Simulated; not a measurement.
# N on the Ta(110) surface

N atoms on one face of a Ta(110) slab of four planes, one for every four atoms of the outermost plane. The atoms were relaxed with PBE. Deeper planes are drawn paler.

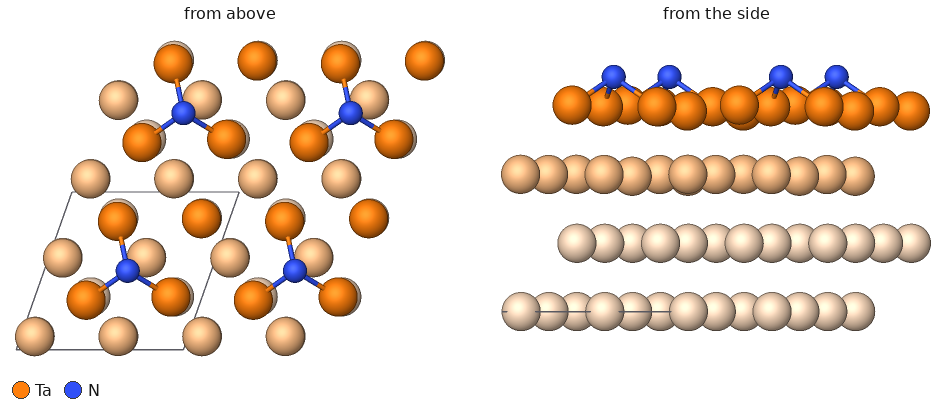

Each N sits in a hollow between three atoms, 1.05 Å above the outermost plane of Ta, with N–Ta distances of 2.00–2.01 Å. Whether another site would be lower in energy isn't told by this run.

Run time: 3 min on 4 threads of Intel Xeon Platinum 8581C at 2.10GHz (Emerald Rapids), shared host (relaxation of atoms and DOS, PBE, Ta16N, 17 atoms, k-mesh 6×6×1, cutoff 420 eV).
